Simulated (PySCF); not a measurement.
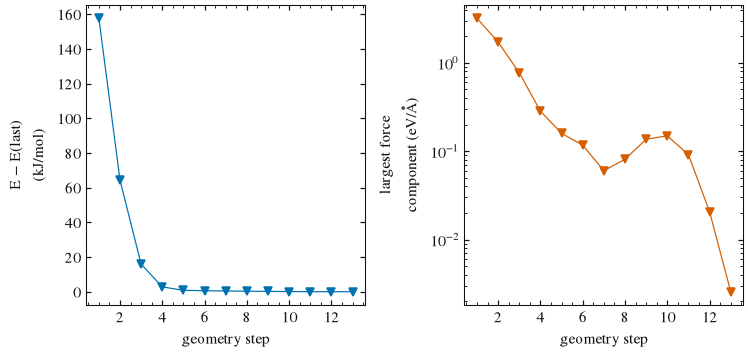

History of a geometry optimisation. an isomer of formula H$_{4}$Pb$_{2}$ molecule, multiplicity 3; PySCF 2.14.0, UKS-based PBE0, Pb def2-TZVP with ECP60, H def2-TZVP; non-relativistic Hamiltonian with scalar-relativistic core potentials; density fitting. The start has point group D2h, which is kept. A held symmetry can leave a saddle point.

The optimisation met its thresholds at geometry 13, counting the start as the first. The energy fell by about 160 kJ/mol from the first step to the last. The largest force component goes from about 3.2 eV/Å at the start to 2.6 × 10⁻³ eV/Å at the end.

The PySCF run behind this (6 atoms in its input) took 56 s of wall time on 4 threads of Intel Xeon Platinum 8559C (Emerald Rapids). The host was shared with other jobs.
